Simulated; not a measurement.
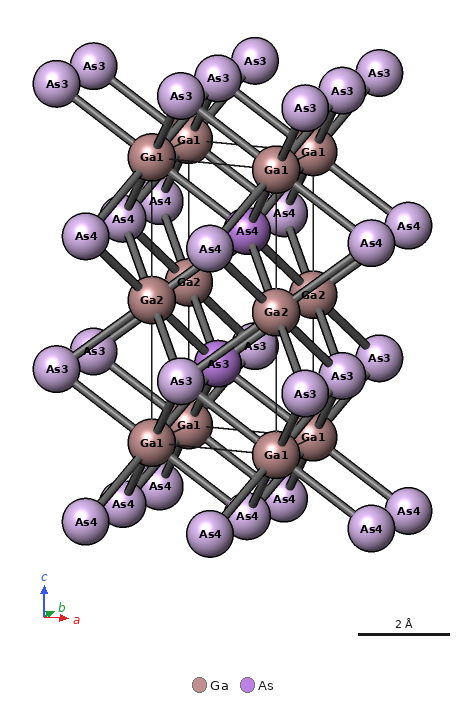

**Figure 1.** The structure as given in the input (ball-and-stick view of the cell of the calculation, seen slightly off an axis; neighbours outside the cell are drawn fainter; atoms are numbered from 1 in the order of the input). An atom can appear more than once, as a periodic image.

# Wannier-function calculation, with input and output: GaAs

System: GaAs (4 atoms in the cell).
Method: maximally localised Wannier functions of PBE bands, plane waves, PAW, no spin polarisation.

The structure was built on a prototype by a generator. The geometry comes from this level: r2SCAN. It belongs to a series of runs on one base structure; here: anion s p. Figures and captions count atoms from 1; the log counts them from 0 in places.

Output:
```
scf.n_extra_bands = 6 over 28 filled bands (N_el = 56.0): the run solves 34 bands
Engine: dft, x86_64-unknown-linux-gnu
Pseudopotentials: kind: paw
Pseudopotential: Ga, paw, valence charge 13, recommended cutoff 420 eV (normal), Ga.paw
Pseudopotential: As, paw, valence charge 15, recommended cutoff 420 eV (normal), As.paw
Functional definition: PBE
  parameter kappa = 0.804
  parameter beta = 0.06672455060314922
  exchange = pbe_x(kappa = kappa, mu = beta*pi^2/3)
  correlation = pbe_c(beta = beta)
Crystal: 4 atoms, lattice volume = 76.392 Å³
Basis set: ecut = 420 eV, 1521 PW (Γ)
Bands: 34, of which v1, the nominal top of the filled ones, is band 28 counted from 1 (27 counted from 0)
Symmetry: 24 space group operations
Space group: P63/mmc (ITA 194), of the structure as read, at distance tolerance 4.2e-5 Å
k-points: 21 of 144
Non-local potential: Ga, projectors of the file, l = 0: 2, l = 1: 2, l = 2: 3, l = 3: 1
Non-local potential: As, projectors of the file, l = 0: 2, l = 1: 2, l = 2: 3, l = 3: 1
PAW form: soft (Blöchl's): semilocal exchange-correlation on the pseudo side does not see the compensation charge
PAW one-centre angular grid: Ga, 590 points (default); XC on 64 Gauss nodes
PAW one-centre angular grid: As, 590 points (default); XC on 64 Gauss nodes
Initial density: superposition of atomic densities (neutral atoms: chi_scale 0, normalization atom), corrected by the library's trained network
Initial wavefunctions: pseudopotential atomic-orbital guess
Functional: x = pbe(κ = 0.804, μ = 0.2195149727645171), c = pbe(β = 0.06672455060314922)
SCF iter   1: F=—  HF=-17278.314013 eV  |F-HF|=—  |Δ(HF+E_count)|=         —  Δρ=3.48e-3  dr2=1.32e-2  ethr=1.77e-3  ⟨swp⟩=6.1  Hψ=2579  notcnv=0
preconditioner: auto → Resta (q_TF=auto, 2.591 Å⁻¹)  ε∞=4.1  [insulator: Δε(μ)=0.098 eV  Ē_g=14.459 eV  σ=0.020 eV  W_gap=0.61  n_scr=22 (ndim 8)  ℏωp=25.5 eV  f_vac=0.001  D(μ)=1.07/eV (n_scr^D=2)  ε∞_Penn≈4.1]
SCF iter   2: F=—  HF=-17278.310222 eV  |F-HF|=—  |Δ(HF+E_count)|=   3.79e-3  Δρ=1.98e-3  dr2=3.15e-3  ethr=2.35e-5  ⟨swp⟩=2.5  Hψ=1195  notcnv=0  defer=31
SCF iter   3: F=—  HF=-17278.310012 eV  |F-HF|=—  |Δ(HF+E_count)|=   2.10e-4  Δρ=8.92e-4  dr2=4.46e-4  ethr=5.62e-6  ⟨swp⟩=2.0  Hψ=1155  notcnv=0  defer=31
SCF iter   4: F=—  HF=-17278.309545 eV  |F-HF|=—  |Δ(HF+E_count)|=   4.67e-4  Δρ=2.49e-4  dr2=2.46e-5  ethr=7.96e-7  ⟨swp⟩=2.0  Hψ=1067  notcnv=0  defer=31
SCF iter   5: F=—  HF=-17278.309549 eV  |F-HF|=—  |Δ(HF+E_count)|=   4.37e-6  Δρ=6.87e-5  dr2=3.10e-6  ethr=4.39e-8  ⟨swp⟩=2.0  Hψ=1055  notcnv=0  defer=31
SCF iter   6: F=—  HF=-17278.309550 eV  |F-HF|=—  |Δ(HF+E_count)|=   6.23e-7  Δρ=1.60e-5  dr2=1.99e-7  ethr=5.53e-9  ⟨swp⟩=2.0  Hψ=1055  notcnv=0  defer=31
SCF iter   7: F=-17278.309550 eV  HF=-17278.309550 eV  |F-HF|=1.32e-9  |Δ(HF+E_count)|=   1.12e-7  Δρ=1.88e-6  dr2=2.86e-9  ethr=1.79e-10  ⟨swp⟩=6.2  Hψ=2112  notcnv=0
SCF 1 converged in 7 iterations: F = -17278.309550 eV  dr2 = 2.86e-9
  greatest PAW one-centre occupation: 0.999 electrons in one spin orbital (limit 2), on the As atom at site 3 (counted from 0), in its partial waves of l = 2
NSCF: frozen V_eff on 93 k-points
NSCF: frozen V_eff on 61 k-points
the Wannier pass solved 61 of the 576 points of its mesh, and has the states at the others by symmetry: states obtained by the crystal's operations at points that were solved too leave a residual of 2.63e-13 eV (read by the count's bands and the next), within 6.67e-6 eV
NSCF: frozen V_eff on 61 k-points
the Wannier pass solved 61 of the 576 points of its mesh, and has the states at the others by symmetry: states obtained by the crystal's operations at points that were solved too leave a residual of 2.22e-13 eV (read by the count's bands and the next), within 6.67e-6 eV
SCF converged after 7 iterations
Free energy (F): -17278.309550 eV
Harris-Foulkes:  -17278.309550 eV  (|F-HF|=1.32e-9)
Internal energy: -17278.308087 eV  (E = F + TS)
E sigma→0 (E₀):  -17278.308819 eV
Entropy (-TS):   -0.001463 eV (-0.366 meV/atom)
Fermi energy:    10.488640 eV
--- Per-component energies (eV) ---
  E_band       = -498.268014
  E_kinetic    = 437.323741
  E_local      = -6768.915404  (includes V_loc(G=0)·N_el)
  E_nonlocal   = -493.015033
  E_hartree    = 3478.336040
  E_xc         = -297.319049
  E_vxc        = -275.319116  (∫ρ·V_xc dr)
  E_paw        = -7645.978245  (= ΣΔE_a)
  E_vpaw       = -355.016055  (= ΣTr[D̂ρ^β])
  E_aug_tail   = -0.000235  (compensation charges beyond the density's cutoff)
  E_ewald      = -5988.739901
  E_smearing   = -0.001463  (= −TS)
  E_closure    = -0.000000  (closes the sum)
  Σ components = -17278.309550   (vs F -17278.309550, Δ=0.00e0)
--- Band table (eV; the first three rows and the last of 21) ---
  k-point 0: bands = ["-24.8829", "-24.8829", "-24.8828", "-24.8828", "-24.8687", "-24.8687", "-24.8669", "-24.8669", "-24.8594", "-24.8585", "-4.3097", "-4.2791", "-4.2791", "-4.2210", "-4.2210", "-4.2128", "-4.2128", "-4.1782", "-4.1782", "-4.1694", "-2.7953", "-0.6023", "2.7194", "10.2231", "10.3414", "10.4614", "10.4614", "10.9628", "10.9628", "13.2019", "15.6494", "15.6494", "15.7906", "15.7906"]
  k-point 1: bands = ["-24.8829", "-24.8829", "-24.8828", "-24.8828", "-24.8684", "-24.8684", "-24.8671", "-24.8671", "-24.8593", "-24.8586", "-4.2871", "-4.2694", "-4.2694", "-4.2277", "-4.2277", "-4.2090", "-4.2090", "-4.1884", "-4.1852", "-4.1852", "-2.5965", "-1.1639", "3.6727", "8.0176", "10.5576", "10.5576", "10.9196", "10.9196", "11.8992", "13.1172", "15.3843", "15.3843", "15.4076", "15.4076"]
  k-point 2: bands = ["-24.8829", "-24.8829", "-24.8829", "-24.8829", "-24.8678", "-24.8678", "-24.8678", "-24.8678", "-24.8590", "-24.8590", "-4.2471", "-4.2471", "-4.2471", "-4.2471", "-4.2361", "-4.2361", "-4.1987", "-4.1987", "-4.1987", "-4.1987", "-2.0157", "-2.0157", "5.6680", "5.6680", "10.7655", "10.7655", "10.7655", "10.7655", "12.7474", "12.7474", "15.1409", "15.1409", "15.1409", "15.1409"]
  k-point 20: bands = ["-24.8813", "-24.8813", "-24.8808", "-24.8808", "-24.8688", "-24.8688", "-24.8688", "-24.8688", "-24.8570", "-24.8570", "-4.3344", "-4.3344", "-4.2648", "-4.2648", "-4.2083", "-4.2083", "-4.1950", "-4.1950", "-4.1878", "-4.1878", "0.3949", "0.3949", "3.7689", "3.7689", "5.8111", "5.8111", "10.2870", "10.2870", "11.2489", "11.2489", "12.9621", "12.9621", "17.7417", "17.7417"]
Wannier search: line search 1 of at most 3000: gauge-dependent spread (as the search counts it) 7.0086074 Å², largest recent change 1.7e0 Å² and fall left 9.5e-3 Å² against conv_tol 1.0e-8 Å², 0 stops escaped
```

File rho_z.tsv:
```
# z_ang	rho[e/angstrom^3]
# format = dft-planar-average/11
# lattice	3.732168021	-0.000000000	0.000000000
# lattice	-1.866084011	3.232152318	0.000000000
# lattice	0.000000000	0.000000000	6.332790978
# sites	4
# site	31	0.000000000	0.000000000	0.000000000
# site	31	0.000000000	0.000000000	3.166395489
# site	33	0.000000000	2.154768212	1.583197744
# site	33	1.866084011	1.077384106	4.749593233
0.000000	1.496988e0
0.140729	1.258515e0
0.281457	7.946533e-1
0.422186	4.608192e-1
0.562915	3.184769e-1
0.703643	2.799705e-1
0.844372	2.922626e-1
0.985101	3.643087e-1
1.125830	5.425867e-1
1.266558	8.589351e-1
1.407287	1.235061e0
1.548016	1.464356e0
1.688744	1.382296e0
1.829473	1.050557e0
1.970202	6.847463e-1
2.110930	4.368117e-1
2.251659	3.184325e-1
2.392388	2.804231e-1
2.533116	2.911888e-1
2.673845	3.708142e-1
2.814574	6.008203e-1
2.955302	1.027147e0
3.096031	1.432186e0
3.236760	1.432186e0
3.377489	1.027147e0
3.518217	6.008203e-1
3.658946	3.708142e-1
3.799675	2.911888e-1
3.940403	2.804231e-1
4.081132	3.184325e-1
4.221861	4.368117e-1
4.362589	6.847463e-1
4.503318	1.050557e0
4.644047	1.382296e0
4.784775	1.464356e0
4.925504	1.235061e0
5.066233	8.589351e-1
5.206961	5.425867e-1
5.347690	3.643087e-1
5.488419	2.922626e-1
5.629148	2.799705e-1
5.769876	3.184769e-1
5.910605	4.608192e-1
6.051334	7.946533e-1
6.192062	1.258515e0
```

File v_z.tsv:
```
# z_ang	v_es[eV]	v_tot[eV]
# format = dft-planar-average/11
# xc	pbe
# density_cutoff_ev	1680
# datasets	Ga=:simpson_from_first_knot:soft	As=:simpson_from_first_knot:soft
# lattice	3.732168021	-0.000000000	0.000000000
# lattice	-1.866084011	3.232152318	0.000000000
# lattice	0.000000000	0.000000000	6.332790978
# sites	4
# site	31	0.000000000	0.000000000	0.000000000
# site	31	0.000000000	0.000000000	3.166395489
# site	33	0.000000000	2.154768212	1.583197744
# site	33	1.866084011	1.077384106	4.749593233
0.000000	6.240166e0	-4.170398e0
0.140729	6.313982e0	-4.077553e0
0.281457	6.524273e0	-3.799437e0
0.422186	6.840935e0	-3.370418e0
0.562915	7.152508e0	-2.935523e0
0.703643	7.265743e0	-2.769181e0
0.844372	7.258917e0	-2.818643e0
0.985101	7.340069e0	-2.860185e0
1.125830	7.648605e0	-2.755331e0
1.266558	8.198865e0	-2.408453e0
1.407287	8.754272e0	-1.989334e0
1.548016	9.049808e0	-1.752377e0
1.688744	8.946947e0	-1.835733e0
1.829473	8.494704e0	-2.190355e0
1.970202	7.904081e0	-2.607706e0
2.110930	7.458959e0	-2.836396e0
2.251659	7.279205e0	-2.848438e0
2.392388	7.262218e0	-2.784191e0
2.533116	7.237557e0	-2.810714e0
2.673845	7.011485e0	-3.135165e0
2.814574	6.672248e0	-3.599742e0
2.955302	6.403706e0	-3.960429e0
3.096031	6.258739e0	-4.147452e0
3.236760	6.258739e0	-4.147452e0
3.377489	6.403706e0	-3.960429e0
3.518217	6.672248e0	-3.599742e0
3.658946	7.011485e0	-3.135165e0
3.799675	7.237557e0	-2.810714e0
3.940403	7.262218e0	-2.784191e0
4.081132	7.279205e0	-2.848438e0
4.221861	7.458959e0	-2.836396e0
4.362589	7.904081e0	-2.607706e0
4.503318	8.494704e0	-2.190355e0
4.644047	8.946947e0	-1.835733e0
4.784775	9.049808e0	-1.752377e0
4.925504	8.754272e0	-1.989334e0
5.066233	8.198865e0	-2.408453e0
5.206961	7.648605e0	-2.755331e0
5.347690	7.340069e0	-2.860185e0
5.488419	7.258917e0	-2.818643e0
5.629148	7.265743e0	-2.769181e0
5.769876	7.152508e0	-2.935523e0
5.910605	6.840935e0	-3.370418e0
6.051334	6.524273e0	-3.799437e0
6.192062	6.313982e0	-4.077553e0
```

File wannier.spreads.toml:
```
omega_i_ang2 = 24.586113416576154
omega_d_ang2 = 0.05303948525836705
omega_od_ang2 = 3.4036952989516425
omega_total_ang2 = 28.042848200786164
least_projectability = 0.580868928622968
b_vectors_match_mmn = true
n_iter = 29
converged = true
rejected_fitted_steps = 1

[[wannier]]
r = [0.6755946767573772, 2.5448229663824873, 1.7505583339130497]
spread = 3.1943183070049557

[[wannier]]
r = [-0.6755946402287162, 2.5448230005964625, 1.7505583696507843]
spread = 3.194318359260082

[[wannier]]
r = [-0.000000021162393710403983, 1.3746587608889438, 1.7505585256097582]
spread = 3.194318401221243

[[wannier]]
r = [2.5416786134956038, 0.6873293523453097, 4.916953913608628]
spread = 3.1943185911879795

[[wannier]]
r = [1.8660840394630578, 1.8574935043851373, 4.916954055261336]
spread = 3.1943187101272095

[[wannier]]
r = [1.1904894662780003, 0.6873294281127893, 4.916954065348313]
spread = 3.1943189090258493

[[wannier]]
r = [1.8660839313646775, 1.0773841351966729, 4.234656157081257]
spread = 4.438467866588201

[[wannier]]
r = [-0.000000021707843439854844, 2.1547681215818923, 1.0682610016623777]
spread = 4.43846905637079

[[curvature_check]]
after_line_search = 12
omega_tilde_before_ang2 = 5.415696439088409
krylov_steps = 44
lowest_ritz_value_ang2 = -3.676078033796643
residual_ang2 = 2.949163550017758e-17
settled = true
first_negative_step = 3
curvature_along_ang2 = -2.8017607443112413
angle_rad = 0.9563769670987085
omega_tilde_after_ang2 = 3.8183035364748608
outcome = "escaped"

[[curvature_check]]
after_line_search = 29
omega_tilde_before_ang2 = 3.4567347842100093
krylov_steps = 42
lowest_ritz_value_ang2 = 0.6182630284627549
residual_ang2 = 2.805556592503367e-9
settled = true
outcome = "no-negative-curvature"
```

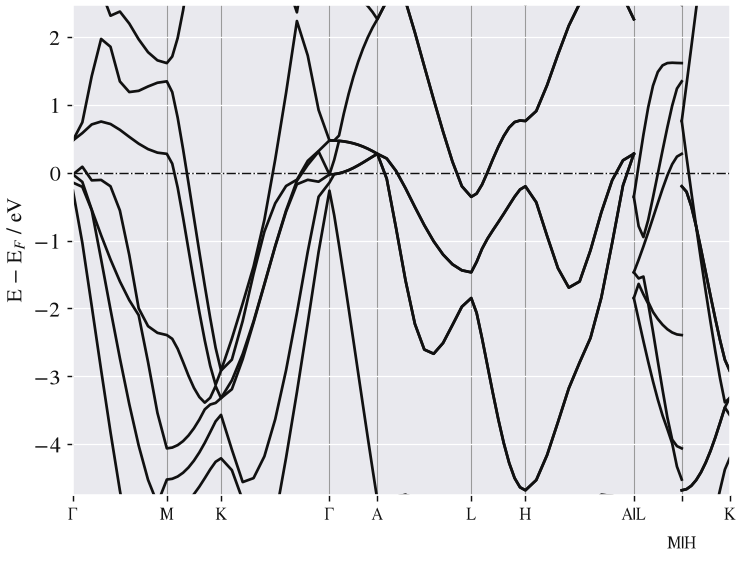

**Figure 2.** Band structure along Γ–M–K–Γ–A–L–H–A|L–M|H–K, with energies from the Fermi level. Bands cross the Fermi level: a metal at this level of theory.

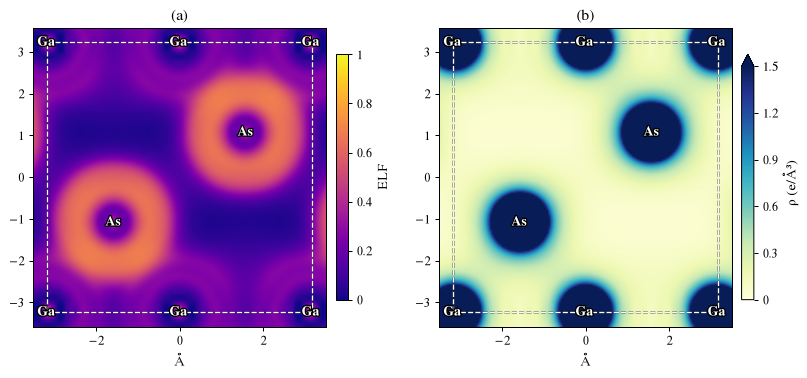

**Figure 3.** (a) ELF; (b) valence pseudo-density on the (110) plane of the conventional cell. Ga–As (2.67 Å): ρ at the midpoint is about 0.32 e/Å³; the ELF is about 0.60 at the midpoint. Away from the nuclei the density in this plane falls to 0.04 e/Å³ at its lowest. The strong features right at Ga lie inside the PAW spheres (semicore, d or f shells) and say nothing about bonding. In a PAW calculation such maps are meaningful between the atoms, not at the nuclei.

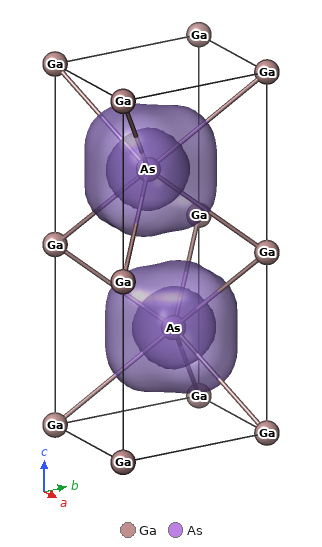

**Figure 4.** Isosurface of the ELF at 0.6 (purple), seen slightly off an axis. Core shells and regions of very low density are left out. Sticks mark near contacts. The outline is the cell set on symmetry axes. Profiles from the grid: Ga–As (2.67 Å): the ELF is about 0.60 at the midpoint.

The run was set up as follows.

Input:
```yaml
crystal:
  lattice:
    - [3.7321680215, 0.0, 0.0]
    - [-1.8660840107, 3.2321523178, 0.0]
    - [0.0, 0.0, 6.3327909779]
  atoms:
    - { symbol: Ga, position: [0.0, 0.0, 0.0] }
    - { symbol: Ga, position: [0.0, 0.0, 0.5] }
    - { symbol: As, position: [0.3333333333, 0.6666666667, 0.25] }
    - { symbol: As, position: [0.6666666667, 0.3333333333, 0.75] }
kpoints:
  mp_grid: { grid: [6, 6, 4] }
  band_path:
    path:
      - [[0.0, 0.0, 0.0], [0.5, -4.458165411159e-17, 0.0], [0.3333333333333, 0.3333333333333, 0.0], [0.0, 0.0, 0.0], [0.0, 0.0, 0.5], [0.5, -4.458165411159e-17, 0.5], [0.3333333333333, 0.3333333333333, 0.5], [0.0, 0.0, 0.5]]
      - [[0.5, -4.458165411159e-17, 0.5], [0.5, -4.458165411159e-17, 0.0]]
      - [[0.3333333333333, 0.3333333333333, 0.5], [0.3333333333333, 0.3333333333333, 0.0]]
    npoints: 10
hamiltonian:
  xc: pbe
scf:
  occupations: { method: fermi_dirac, width: 0.02 }
  n_extra_bands: 6
output:
  forces: false
  stress: false
  eigenvalues: true
  wannier:
    kmesh: [12, 12, 4]
    projections: [{ species: As, l: s, shell: 4 }, { species: As, l: p, shell: 4 }]
    minimise: true
    write_hr: true
    conv_tol: 1.0e-08
    max_iter: 3000
  write_density: true
  write_potential: true
  elf: true
  volumetric_format: npy
```

File wannier.win:
```
! dft wannier90 interface
! projections by site (counted from 0) and shell: 2 4S, 3 4S, 2 4P, 3 4P
! states of the run's bands (counted from 1): 21-22, combinations of 23-29
! their least projectability: 0.5809
num_bands = 8
num_wann  = 8
num_iter  = 2000
conv_tol = 1e-8
conv_window = 5
guiding_centres = true
shell_list = 2 1
write_hr = true

begin unit_cell_cart
Ang
        3.732168021493703    -2.88675984553604e-11                      0.0
      -1.8660840107218515       3.2321523178198874                      0.0
                      0.0                      0.0             6.3327909779
end unit_cell_cart

begin atoms_frac
Ga                       0.0                      0.0                      0.0
Ga                       0.0                      0.0                      0.5
As        0.3333333333333333       0.6666666666666667                     0.25
As        0.6666666666666667       0.3333333333333333                     0.75
end atoms_frac

mp_grid = 12 12 4
```

Command:
```bash
dft run input.yaml --threads 4 --pin off --max-ram 3686MiB --backend cpu --events-out ev --progress --plain --runs-dir out
```

Summary:

| quantity | value |
| --- | --- |
| outcome | converged |
| space group (tolerance 0.01 Å) | P6₃/mmc (194) |
| electrons treated | 56 |
| free energy | −17278.3096 eV |
| total spread of the Wannier functions | 28.043 Å² |
| Fermi energy | 10.489 eV |
| band gap | none (metallic) |
| hardware | 4 threads of Intel Xeon (Sapphire Rapids), 16 GiB of memory available, shared host |
| wall time | 7.3 s (CPU time 27 s) |
| peak memory | 1 GiB |
